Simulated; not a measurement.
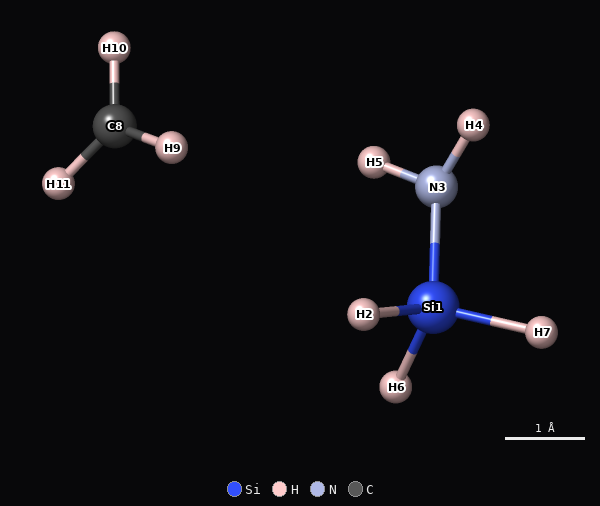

The structure as given in the input (ball-and-stick view, seen at a tilt; atoms are numbered from 1 in the order of the input).

## Nudged elastic band, with input and output: CH8NSi

- system: CH8NSi, multiplicity 2
- method: UKS B3LYP/def2-mTZVP

One setting was made poor on purpose. It belongs to a series of runs on one base structure; here: band between the two ends. Figures and captions count atoms from 1; the log counts them from 0 in places.

What the program printed:
```
Engine: dft, x86_64-unknown-linux-gnu
Functional definition: B3LYP
  parameter a0 = 0.2
  parameter ax = 0.72
  parameter ac = 0.81
  exchange = (1 - a0 - ax)*slater_x + ax*b88_x + a0*exact_x
  correlation = (1 - ac)*vwn_rpa_c + ac*lyp_c
858 factors; integrals over basis functions are off by at most 6.3e-4 eV
mean field evaluation 1: about -10525.1416 eV, gradient 5.0e1 eV
mean field evaluation 2: about -10511.7138 eV, gradient 7.0e1 eV
mean field evaluation 4: about -10535.0669 eV, gradient 3.8e0 eV
mean field evaluation 8: about -10535.1649 eV, gradient 7.3e-2 eV
mean field evaluation 16: about -10535.1650 eV, gradient 3.8e-5 eV
mean field -10535.16496902 eV, -387.1601716202 hartree, gradient 3.8e-5 eV, S^2 0.753579; 0 other end points of the search recorded, 0 dependent functions left out
the calculation of the forces begins
reference -10535.16530883 eV, -387.1601841078 hartree; 18, 17 occupied and 66, 67 virtual orbitals, 858 factors
858 factors; integrals over basis functions are off by at most 1.1e-3 eV
mean field evaluation 32: about -10536.0186 eV, gradient 1.2e-5 eV
mean field -10536.01857141 eV, -387.1915409295 hartree, gradient 1.2e-5 eV, S^2 0.752016; 0 other end points of the search recorded, 0 dependent functions left out
[... from here on the field's lines of each further geometry are left out, up to the last ...]
NEB iter   1: max|band force component| = 5.611e0 eV/Å  barrier→ = 0.3424 eV  barrier← = 1.1960 eV  Δτ_max = 0.2000 Å  (109 SCF iters)
NEB iter   2: max|band force component| = 4.606e0 eV/Å  barrier→ = 0.2054 eV  barrier← = 1.0590 eV  Δτ_max = 0.1985 Å  (61 SCF iters)
NEB iter   3: max|band force component| = 3.356e0 eV/Å  barrier→ = 0.3429 eV  barrier← = 1.1965 eV  Δτ_max = 0.1691 Å  (62 SCF iters)
NEB iter   4: max|band force component| = 1.710e0 eV/Å  barrier→ = 0.5137 eV  barrier← = 1.3673 eV  Δτ_max = 0.1313 Å  (61 SCF iters)
NEB iter   5: max|band force component| = 8.326e-1 eV/Å  barrier→ = 0.1989 eV  barrier← = 1.0525 eV  Δτ_max = 0.1924 Å  (60 SCF iters)
NEB iter   6: max|band force component| = 9.360e-1 eV/Å  barrier→ = 0.4106 eV  barrier← = 1.2642 eV  Δτ_max = 0.0936 Å  (61 SCF iters)
NEB iter   7: max|band force component| = 4.292e0 eV/Å  barrier→ = 0.4938 eV  barrier← = 1.3474 eV  CI = image 2  Δτ_max = 0.1004 Å  (63 SCF iters)
NEB iter   8: max|band force component| = 3.795e0 eV/Å  barrier→ = 0.3460 eV  barrier← = 1.1996 eV  CI = image 2  Δτ_max = 0.2000 Å  (63 SCF iters)
NEB iter   9: max|band force component| = 4.399e0 eV/Å  barrier→ = 0.8108 eV  barrier← = 1.6644 eV  CI = image 1  Δτ_max = 0.1040 Å  (62 SCF iters)
NEB iter  10: max|band force component| = 2.988e0 eV/Å  barrier→ = 0.3980 eV  barrier← = 1.2516 eV  CI = image 1  Δτ_max = 0.1987 Å  (61 SCF iters)
NEB iter  11: max|band force component| = 7.959e-1 eV/Å  barrier→ = 0.0357 eV  barrier← = 0.8893 eV  CI = image 1  Δτ_max = 0.1989 Å  (61 SCF iters)
NEB iter  12: max|band force component| = 5.934e-1 eV/Å  barrier→ = 0.0232 eV  barrier← = 0.8768 eV  CI = image 1  Δτ_max = 0.1464 Å  (61 SCF iters)
NEB iter  13: max|band force component| = 1.659e0 eV/Å  barrier→ = 0.0222 eV  barrier← = 0.8758 eV  CI = image 1  Δτ_max = 0.0519 Å  (59 SCF iters)
NEB iter  14: max|band force component| = 3.926e-1 eV/Å  barrier→ = 0.0176 eV  barrier← = 0.8712 eV  CI = image 1  Δτ_max = 0.0733 Å  (60 SCF iters)
NEB iter  15: max|band force component| = 3.549e-1 eV/Å  barrier→ = 0.0268 eV  barrier← = 0.8804 eV  CI = image 1  Δτ_max = 0.0481 Å  (57 SCF iters)
NEB iter  16: max|band force component| = 1.345e-1 eV/Å  barrier→ = 0.0222 eV  barrier← = 0.8758 eV  CI = image 1  Δτ_max = 0.0364 Å  (60 SCF iters)
NEB iter  17: max|band force component| = 1.411e-1 eV/Å  barrier→ = 0.0240 eV  barrier← = 0.8776 eV  CI = image 1  Δτ_max = 0.0485 Å  (55 SCF iters)
NEB iter  18: max|band force component| = 9.445e-2 eV/Å  barrier→ = 0.0254 eV  barrier← = 0.8790 eV  CI = image 1  Δτ_max = 0.0243 Å  (56 SCF iters)
NEB iter  19: max|band force component| = 6.789e-2 eV/Å  barrier→ = 0.0253 eV  barrier← = 0.8789 eV  CI = image 1  Δτ_max = 0.0122 Å  (55 SCF iters)
NEB iter  20: max|band force component| = 6.039e-2 eV/Å  barrier→ = 0.0252 eV  barrier← = 0.8788 eV  CI = image 1  Δτ_max = 0.0243 Å  (50 SCF iters)
NEB iter  21: max|band force component| = 1.040e-1 eV/Å  barrier→ = 0.0257 eV  barrier← = 0.8793 eV  CI = image 1  Δτ_max = 0.0122 Å  (50 SCF iters)
NEB iter  22: max|band force component| = 9.875e-2 eV/Å  barrier→ = 0.0258 eV  barrier← = 0.8794 eV  CI = image 1  Δτ_max = 0.0243 Å  (48 SCF iters)
NEB iter  23: max|band force component| = 9.495e-2 eV/Å  barrier→ = 0.0258 eV  barrier← = 0.8794 eV  CI = image 1  Δτ_max = 0.0486 Å  (50 SCF iters)
NEB iter  24: max|band force component| = 1.923e-1 eV/Å  barrier→ = 0.0323 eV  barrier← = 0.8859 eV  CI = image 1  Δτ_max = 0.0243 Å  (56 SCF iters)
NEB iter  25: max|band force component| = 1.961e-1 eV/Å  barrier→ = 0.0323 eV  barrier← = 0.8859 eV  CI = image 1  Δτ_max = 0.0486 Å  (51 SCF iters)
NEB iter  26: max|band force component| = 1.968e-1 eV/Å  barrier→ = 0.0331 eV  barrier← = 0.8867 eV  CI = image 1  Δτ_max = 0.0970 Å  (57 SCF iters)
NEB iter  27: max|band force component| = 7.416e-2 eV/Å  barrier→ = 0.0259 eV  barrier← = 0.8795 eV  CI = image 1  Δτ_max = 0.1949 Å  (59 SCF iters)
NEB iter  28: max|band force component| = 5.951e-2 eV/Å  barrier→ = 0.0188 eV  barrier← = 0.8724 eV  CI = image 1  Δτ_max = 0.0830 Å  (59 SCF iters)
NEB iter  29: max|band force component| = 5.836e-1 eV/Å  barrier→ = 0.0201 eV  barrier← = 0.8737 eV  CI = image 1  Δτ_max = 0.0415 Å  (58 SCF iters)
NEB iter  30: max|band force component| = 1.042e-1 eV/Å  barrier→ = 0.0178 eV  barrier← = 0.8714 eV  CI = image 1  Δτ_max = 0.0829 Å  (58 SCF iters)
NEB iter  31: max|band force component| = 9.248e-2 eV/Å  barrier→ = 0.0160 eV  barrier← = 0.8696 eV  CI = image 1  Δτ_max = 0.1654 Å  (59 SCF iters)
NEB iter  32: max|band force component| = 1.001e-1 eV/Å  barrier→ = 0.0129 eV  barrier← = 0.8665 eV  CI = image 1  Δτ_max = 0.1333 Å  (57 SCF iters)
NEB iter  33: max|band force component| = 1.578e-1 eV/Å  barrier→ = 0.0108 eV  barrier← = 0.8644 eV  CI = image 1  Δτ_max = 0.0668 Å  (58 SCF iters)
NEB iter  34: max|band force component| = 1.971e-1 eV/Å  barrier→ = 0.0120 eV  barrier← = 0.8656 eV  CI = image 1  Δτ_max = 0.0669 Å  (59 SCF iters)
NEB iter  35: max|band force component| = 1.284e-1 eV/Å  barrier→ = 0.0078 eV  barrier← = 0.8614 eV  CI = image 1  Δτ_max = 0.0669 Å  (55 SCF iters)
NEB iter  36: max|band force component| = 9.757e-2 eV/Å  barrier→ = 0.0045 eV  barrier← = 0.8581 eV  CI = image 1  Δτ_max = 0.0508 Å  (60 SCF iters)
NEB iter  37: max|band force component| = 1.207e-1 eV/Å  barrier→ = 0.0038 eV  barrier← = 0.8574 eV  CI = image 1  Δτ_max = 0.0255 Å  (50 SCF iters)
NEB iter  38: max|band force component| = 1.255e-1 eV/Å  barrier→ = 0.0041 eV  barrier← = 0.8577 eV  CI = image 1  Δτ_max = 0.0507 Å  (50 SCF iters)
NEB iter  39: max|band force component| = 9.270e-2 eV/Å  barrier→ = 0.0027 eV  barrier← = 0.8563 eV  CI = image 1  Δτ_max = 0.0279 Å  (55 SCF iters)
NEB iter  40: max|band force component| = 5.313e-2 eV/Å  barrier→ = 0.0022 eV  barrier← = 0.8558 eV  CI = image 1  Δτ_max = 0.1012 Å  (54 SCF iters)
NEB iter  41: max|band force component| = 6.518e-2 eV/Å  barrier→ = 0.0030 eV  barrier← = 0.8566 eV  CI = image 1  Δτ_max = 0.0500 Å  (58 SCF iters)
NEB iter  42: max|band force component| = 1.259e-1 eV/Å  barrier→ = 0.0055 eV  barrier← = 0.8591 eV  CI = image 1  Δτ_max = 0.0254 Å  (57 SCF iters)
NEB iter  43: max|band force component| = 9.133e-2 eV/Å  barrier→ = 0.0039 eV  barrier← = 0.8575 eV  CI = image 1  Δτ_max = 0.0507 Å  (55 SCF iters)
NEB iter  44: max|band force component| = 1.993e-1 eV/Å  barrier→ = 0.0024 eV  barrier← = 0.8560 eV  CI = image 1  Δτ_max = 0.0254 Å  (60 SCF iters)
NEB iter  45: max|band force component| = 2.254e-1 eV/Å  barrier→ = 0.0019 eV  barrier← = 0.8555 eV  CI = image 1  Δτ_max = 0.0127 Å  (56 SCF iters)
NEB iter  46: max|band force component| = 1.454e-1 eV/Å  barrier→ = 0.0018 eV  barrier← = 0.8554 eV  CI = image 1  Δτ_max = 0.0127 Å  (50 SCF iters)
NEB iter  47: max|band force component| = 5.227e-2 eV/Å  barrier→ = 0.0018 eV  barrier← = 0.8554 eV  CI = image 1  Δτ_max = 0.0254 Å  (49 SCF iters)
NEB iter  48: max|band force component| = 4.686e-2 eV/Å  barrier→ = 0.0013 eV  barrier← = 0.8550 eV  CI = image 1  Δτ_max = 0.0127 Å  (55 SCF iters)
the calculation of the forces begins
reference -10535.36413262 eV, -387.1674907476 hartree; 18, 17 occupied and 66, 67 virtual orbitals, 858 factors
858 factors; integrals over basis functions are off by at most 6.6e-4 eV
mean field evaluation 736: about -10535.1637 eV, gradient 7.7e-3 eV
mean field -10535.16368973 eV, -387.1601246072 hartree, gradient 2.4e-5 eV, S^2 0.753578; 1 other end points of the search recorded, 0 dependent functions left out
the calculation of the forces begins
reference -10535.16399965 eV, -387.1601359966 hartree; 18, 17 occupied and 66, 67 virtual orbitals, 858 factors
NEB iter  49: max|band force component| = 1.581e-2 eV/Å  barrier→ = 0.0013 eV  barrier← = 0.8549 eV  CI = image 1  Δτ_max = 0.0000 Å  (108 SCF iters)
```

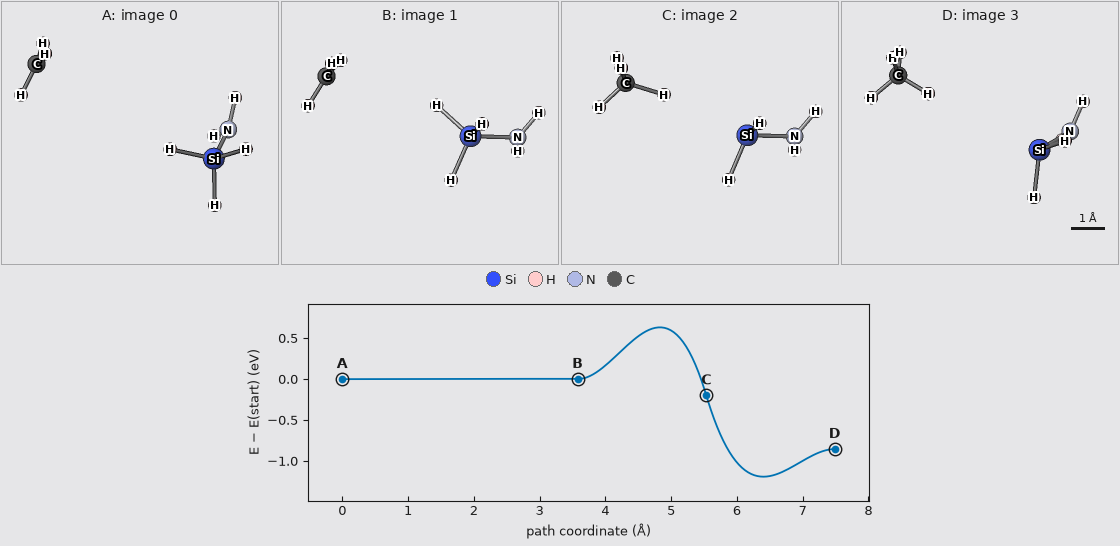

Images of the last band (counted from 0; ball-and-stick, seen at a tilt) above the energy along the path; the line is a cubic interpolation that uses the forces. The highest image is number 1, 0.001 eV above the start and 0.855 eV above the end (the climbing image); the end lies 0.854 eV below the start. The path is 7.49 Å long. The band converged in 49 iterations.

```
Total energy: -10535.16399965 eV, -387.1601359966 hartree
Atom 0 at     0.469929     0.000916    -0.344676 Å, force    -0.011547     0.000027    -0.007700 eV/Å
Atom 1 at     1.016381    -0.004881     1.041671 Å, force     0.008201    -0.000093     0.007889 eV/Å
Atom 2 at     1.637415    -0.002626    -1.624249 Å, force     0.002159     0.000019    -0.002899 eV/Å
Atom 3 at     2.175040    -0.835424    -1.822069 Å, force     0.001810     0.000465    -0.002487 eV/Å
Atom 4 at     2.184721     0.824821    -1.817939 Å, force     0.001703    -0.000479    -0.002528 eV/Å
Atom 5 at    -0.355610     1.223910    -0.486912 Å, force     0.001378    -0.000772     0.002160 eV/Å
Atom 6 at    -0.368330    -1.212778    -0.492114 Å, force     0.001275     0.000781     0.002141 eV/Å
Atom 7 at    -0.495457     0.001471     4.434894 Å, force    -0.006686    -0.001849    -0.014656 eV/Å
Atom 8 at    -1.061022    -0.916519     4.477024 Å, force     0.000483    -0.001475     0.008001 eV/Å
Atom 9 at     0.574909    -0.030092     4.303647 Å, force    -0.000293     0.001257     0.002279 eV/Å
Atom 10 at    -1.004977     0.951104     4.488625 Å, force     0.001517     0.002120     0.007799 eV/Å
Dipole moment:     0.271324    -0.001385    -0.039563 e Å
this run last wrote the band of iteration 49 to [file]
```

The last band as extended XYZ (Å, eV, eV/Å):
```
11
Properties=species:S:1:pos:R:3:forces:R:3 image=0 energy=-10535.16497
Si   -0.0406   -0.0007   -1.1874   -0.0007   0.0006  -0.0032
H    -0.6739   -0.0051    0.1628    0.0002  -0.0003  -0.0062
N     1.6914   -0.0024   -1.2203   -0.0071   0.0007   0.0028
H     2.2033   -0.8342   -0.9594    0.0044   0.0087   0.0002
H     2.2051    0.8264   -0.9532    0.0037  -0.0096  -0.0001
H    -0.5070    1.2205   -1.8866   -0.0009  -0.0015   0.0020
H    -0.5096   -1.2156   -1.8959   -0.0009   0.0014   0.0022
C     0.1015    0.0027    5.0246   -0.0256   0.0050   0.0027
H    -0.4732   -0.9085    4.9652    0.0019  -0.0019  -0.0018
H     1.1760   -0.0411    5.1053    0.0209  -0.0010   0.0028
H    -0.3999    0.9580    5.0029    0.0040  -0.0021  -0.0014
11
Properties=species:S:1:pos:R:3:forces:R:3 image=1 energy=-10535.16369
Si    0.4699    0.0009   -0.3447   -0.0115   0.0000  -0.0077
H     1.0164   -0.0049    1.0417    0.0082  -0.0001   0.0079
N     1.6374   -0.0026   -1.6242    0.0022   0.0000  -0.0029
H     2.1750   -0.8354   -1.8221    0.0018   0.0005  -0.0025
H     2.1847    0.8248   -1.8179    0.0017  -0.0005  -0.0025
H    -0.3556    1.2239   -0.4869    0.0014  -0.0008   0.0022
H    -0.3683   -1.2128   -0.4921    0.0013   0.0008   0.0021
C    -0.4955    0.0015    4.4349   -0.0067  -0.0018  -0.0147
H    -1.0610   -0.9165    4.4770    0.0005  -0.0015   0.0080
H     0.5749   -0.0301    4.3036   -0.0003   0.0013   0.0023
H    -1.0050    0.9511    4.4886    0.0015   0.0021   0.0078
11
Properties=species:S:1:pos:R:3:forces:R:3 image=2 energy=-10535.36382
Si    0.5099    0.0002   -0.3345    0.0066   0.0000   0.0365
H     0.1842    0.0016    2.5153   -1.9802   0.0146   3.4490
N     1.7088   -0.0031   -1.5933    0.0059  -0.0002  -0.0175
H     2.2518   -0.8365   -1.7779    0.0001  -0.0031  -0.0051
H     2.2600    0.8257   -1.7745    0.0000   0.0033  -0.0052
H    -0.3155    1.2283   -0.5130   -0.0037   0.0082  -0.0210
H    -0.3263   -1.2199   -0.5173   -0.0039  -0.0081  -0.0210
C    -0.2901    0.0018    3.7173    0.6847  -0.0012  -1.6236
H    -0.9256   -0.8537    4.0348    0.5280   0.1479  -0.9490
H     0.5912   -0.0304    4.3491    0.2430  -0.0050   0.1004
H    -0.8755    0.8858    4.0520    0.5195  -0.1563  -0.9435
11
Properties=species:S:1:pos:R:3:forces:R:3 image=3 energy=-10536.01857
Si    0.1029    0.0003   -0.9078    0.0007   0.0000  -0.0025
H    -0.1922   -0.0003    2.9362    0.0001   0.0000   0.0005
N     1.7608    0.0003   -1.4354    0.0016   0.0001  -0.0027
H     2.3288   -0.8305   -1.3306    0.0006  -0.0003   0.0004
H     2.3285    0.8314   -1.3315    0.0007   0.0002   0.0004
H    -0.5328    1.2227   -1.4803   -0.0014  -0.0002   0.0022
H    -0.5325   -1.2229   -1.4790   -0.0014   0.0002   0.0021
C    -0.1366   -0.0003    4.0241    0.0003  -0.0001  -0.0003
H    -0.6747   -0.8626    4.4159   -0.0003   0.0001  -0.0003
H     0.9063   -0.0518    4.3349   -0.0007   0.0000   0.0004
H    -0.5855    0.9136    4.4113   -0.0003  -0.0001  -0.0002
```

This output came from the following input.

Input file:
```yaml
crystal:
  periodic: [false, false, false]
  atoms:
    - { symbol: Si, position_ang: [-0.040614, -0.000729, -1.187399] }
    - { symbol: H, position_ang: [-0.673886, -0.00511, 0.16277] }
    - { symbol: "N", position_ang: [1.691356, -0.002427, -1.220349] }
    - { symbol: H, position_ang: [2.203336, -0.834243, -0.959384] }
    - { symbol: H, position_ang: [2.205085, 0.826389, -0.953248] }
    - { symbol: H, position_ang: [-0.507012, 1.220478, -1.886607] }
    - { symbol: H, position_ang: [-0.509638, -1.215567, -1.895883] }
    - { symbol: C, position_ang: [0.101484, 0.002718, 5.024617] }
    - { symbol: H, position_ang: [-0.473232, -0.908527, 4.965239] }
    - { symbol: H, position_ang: [1.176036, -0.041098, 5.105267] }
    - { symbol: H, position_ang: [-0.399916, 0.958017, 5.002879] }
magnetization:
  spin_polarized: true
  initial_magnetization: 1
basis:
  gaussian: { orbitals: def2-mTZVP }
hamiltonian:
  xc: b3lyp
neb:
  order_check: false
  images: 2
  f_tol: 0.03
  max_iterations: 60
  climbing: true
  final_atoms:
    - { symbol: Si, position_ang: [0.10289433, 0.00027022, -0.9077745] }
    - { symbol: H, position_ang: [-0.19223272, -0.00025307, 2.93620084] }
    - { symbol: "N", position_ang: [1.76082244, 0.00027772, -1.43537232] }
    - { symbol: H, position_ang: [2.32884617, -0.83045145, -1.33055196] }
    - { symbol: H, position_ang: [2.32846634, 0.83138656, -1.33149466] }
    - { symbol: H, position_ang: [-0.53279239, 1.22270381, -1.48029081] }
    - { symbol: H, position_ang: [-0.53245109, -1.22293619, -1.4790187] }
    - { symbol: C, position_ang: [-0.13661925, -0.00026795, 4.02411727] }
    - { symbol: H, position_ang: [-0.67466227, -0.86262814, 4.41587988] }
    - { symbol: H, position_ang: [0.9062702, -0.05181133, 4.33488112] }
    - { symbol: H, position_ang: [-0.58554276, 0.91361082, 4.41132583] }
  initial_path:
    images:
      - { positions_ang: [[-0.040614, -0.000729, -1.187399], [-0.673886, -0.00511, 0.16277], [1.691356, -0.002427, -1.220349], [2.203336, -0.834243, -0.959384], [2.205085, 0.826389, -0.953248], [-0.507012, 1.220478, -1.886607], [-0.509638, -1.215567, -1.895883], [0.101484, 0.002718, 5.024617], [-0.473232, -0.908527, 4.965239], [1.176036, -0.041098, 5.105267], [-0.399916, 0.958017, 5.002879]] }
      - { positions_ang: [[-0.01194241, -0.00013415, -0.39642397], [-0.22550072, -0.00167627, 1.19362969], [1.71045287, -0.00089238, -0.8089963], [2.21338796, -0.89021993, -0.84179958], [2.21619513, 0.88732325, -0.83399495], [-0.62501894, 1.20131339, -0.95456096], [-0.62620114, -1.19923491, -0.95776758], [0.03092122, 0.00086563, 3.75424315], [-0.53816461, -0.88982755, 3.98059179], [1.08536256, -0.04682547, 4.02963181], [-0.45649294, 0.9392094, 3.99334892]] }
      - { positions_ang: [[0.0358937, 0.00019892, -0.30321581], [-0.06494963, -5.729e-05, 2.11810663], [1.73360835, 9.2e-06, -0.88067074], [2.25522468, -0.88895608, -0.96552224], [2.25732225, 0.8889891, -0.96007717], [-0.6336124, 1.20205532, -0.81912223], [-0.6338055, -1.20169131, -0.81881282], [-0.04844653, -0.00012969, 3.42074324], [-0.60530803, -0.87452793, 3.79747208], [0.99544063, -0.05039658, 3.77283652], [-0.51836852, 0.92440734, 3.79616453]] }
      - { positions_ang: [[0.10289433, 0.00027022, -0.9077745], [-0.19223272, -0.00025307, 2.93620084], [1.76082244, 0.00027772, -1.43537232], [2.32884617, -0.83045145, -1.33055196], [2.32846634, 0.83138656, -1.33149466], [-0.53279239, 1.22270381, -1.48029081], [-0.53245109, -1.22293619, -1.4790187], [-0.13661925, -0.00026795, 4.02411727], [-0.67466227, -0.86262814, 4.41587988], [0.9062702, -0.05181133, 4.33488112], [-0.58554276, 0.91361082, 4.41132583]] }
```

Run as:
```bash
dft run input.yaml --threads 2 --pin off --max-ram 3072MiB --backend cpu --events-out ev --progress --plain --runs-dir out
```

Summary:

| quantity | value |
| --- | --- |
| outcome | converged |
| highest image above the start | 0.001 eV |
| highest image above the end | 0.855 eV |
| hardware | 2 threads of AMD EPYC (Zen 3), 192 GiB of memory available, shared host |
| wall time | 3.2 min (CPU time 6.1 min) |
| peak memory | 0.24 GiB |

Notes:

A deliberately poor setting: few images. Whether the highest image is a saddle point, and of what order, was not checked.
